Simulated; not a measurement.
# TlCdAs: from a guess to a relaxed structure

Where does this trial cell of TlCdAs go when cell and atoms are let free?

Computed with an electronic-structure code (DFT PBE, scalar-relativistic, plane waves, PAW, unless a step's input says otherwise).

### 1 The system as given

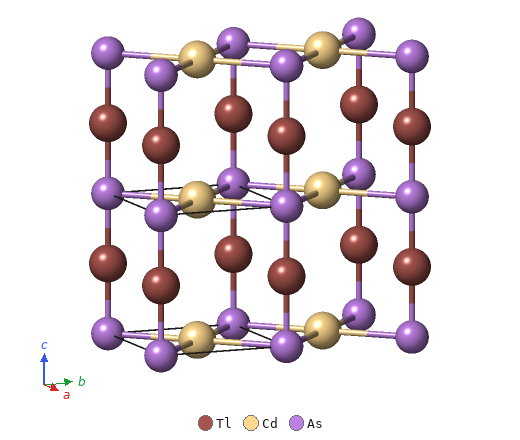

The starting structure, seen slightly off an axis (thallium brown, cadmium orange, arsenic purple). 1×2×2 cells are drawn. Atoms on the faces are drawn again on the opposite ones.

As a file:

```
CELL_PARAMETERS angstrom
4.29535 0.00000 0.00000
0.00000 4.29535 0.00000
0.00000 0.00000 4.49106
ATOMIC_POSITIONS crystal
Tl 0.00000 0.00000 0.50000
Cd 0.50000 0.50000 0.00000
As 0.00000 0.00000 0.00000
```

The cell is invented: random cell by space group and Wyckoff sites (P4/mmm, No. 123). Lengths come from tabulated atomic sizes and are only a guess.

### 2 Probe: one point on a coarse mesh

The input, input.yaml:

```yaml
crystal:
  lattice:
    - [4.295352, 0.0, 0.0]
    - [0.0, 4.295352, 0.0]
    - [0.0, 0.0, 4.49106405]
  atoms:
    - { symbol: Tl, position: [0.0, 0.0, 0.5] }
    - { symbol: Cd, position: [0.5, 0.5, 0.0] }
    - { symbol: As, position: [0.0, 0.0, 0.0] }
basis:
  ecutwfc: 420
kpoints:
  mp_grid: { grid: [4, 4, 4] }
hamiltonian:
  xc: pbe
scf:
  occupations: { method: gaussian, width: 0.1 }
  lower_state_search: "off"
output:
  forces: true
  stress: true
  eigenvalues: true
```

Run with:

```console
dft run input.yaml --threads 1 --pin off --max-ram 2048MiB --backend cpu --events-out ev --progress --plain --runs-dir out
```

Standard output, shortened:

```text
Warning: RAYON_NUM_THREADS=1 ignored (pool sized by the plan → 1); use --threads N
[...]
Pseudopotentials: kind: paw
Pseudopotential: Tl, paw, valence charge 13, recommended cutoff 420 eV (normal), Tl.paw
Pseudopotential: Cd, paw, valence charge 20, recommended cutoff 420 eV (normal), Cd.paw
Pseudopotential: As, paw, valence charge 15, recommended cutoff 420 eV (normal), As.paw
Functional definition: PBE
[...]
Crystal: 3 atoms, lattice volume = 82.860 Å³
Basis set: ecut = 420 eV, 1615 PW (Γ), exchange–correlation on 60×60×64 points (8 copies of the dense FFT grid, shifted against one another)
Bands: 29, of which v1, the nominal top of the filled ones, is band 24 counted from 1 (23 counted from 0)
[...]
SCF iter   9: F=-24551.571995 eV  HF=-24551.571995 eV  |F-HF|=4.67e-9  |Δ(HF+E_count)|=   3.98e-8  Δρ=3.30e-6  dr2=1.57e-8  ethr=2.08e-10  ⟨swp⟩=7.3  Hψ=2105  notcnv=0
[...]
SCF converged after 9 iterations
Free energy (F): -24551.571995 eV
[...]
E sigma→0 (E₀):  -24551.565916 eV
Entropy (-TS):   -0.012160 eV (-4.053 meV/atom)
Fermi energy:    10.084614 eV
[...]
--- Forces (eV/Å), atoms counted from 1 ---
  atom   1  Tl     0.00000000    -0.00000000     0.00000000
  atom   2  Cd    -0.00000000    -0.00000000    -0.00000000
  atom   3  As    -0.00000000     0.00000000     0.00000000
[...]
--- Stress (GPa, compression-positive) ---
       -0.446708       0.000000       0.000000
        0.000000      -0.446708       0.000000
        0.000000       0.000000      45.792625
  P = ⅓ Tr σ = 14.9664 GPa (149.664 kbar)
--- Band table (eV; the first three rows and the last of 18) ---
[...]
```

It took 1.4 s on 1 thread of Intel Xeon 6975P-C (Granite Rapids), shared host; peak memory 0.47 GiB.

From the probe: pressure 15.0 GPa, largest force 0.00 eV/Å, gap on this mesh none (metal). A cheap, loose relaxation comes first.

[end of part 1 of 3]
